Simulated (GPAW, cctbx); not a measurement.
# Convergence of structure factors with the k-point mesh: K₂Te

K₂Te (space group Fm3̄m, No. 225), a = 8.230 Å. Three structure factors of the conventional cell, by PBE in GPAW, with meshes from 2 × 2 × 2 to 5 × 5 × 5 at a cutoff of 450 eV. The geometry is the one relaxed with PBE.

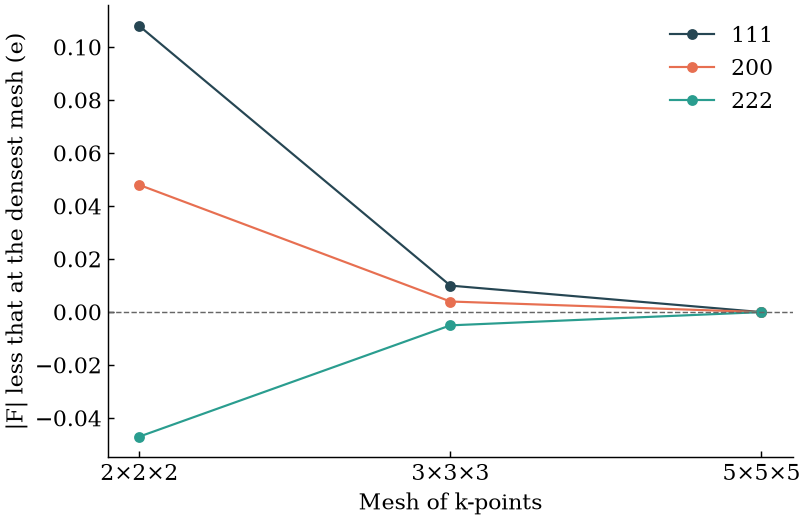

At 2 × 2 × 2 the worst of the three is off by 0.108 e from the last run. From 3 × 3 × 3 on, all three stay within 0.01 e of it. Bonding changes these structure factors by 1.69, 0.78 and 0.72 e.

Unless a measurement is named, the values are calculated.

Run times and hardware (K2Te), all on 1 thread of Intel Xeon at 2.80GHz (Skylake/Cascade Lake), shared host:

| program | run | level | atoms | k-mesh | cutoff | runs | wall time |
| --- | --- | --- | --- | --- | --- | --- | --- |
| GPAW | SCF and density | PBE | 3 | 5×5×5 | 450 eV | 1 | 24 s |
| cctbx | structure factors | – | – | – | – | 3 | 0.48 to 0.57 s each |
| GPAW | SCF and density | PBE | 3 | 2×2×2 | 450 eV | 1 | 13 s |
| GPAW | SCF and density | PBE | 3 | 3×3×3 | 450 eV | 1 | 14 s |

Each time is that of one step. Some steps read the files of earlier runs, which need not all be listed here.
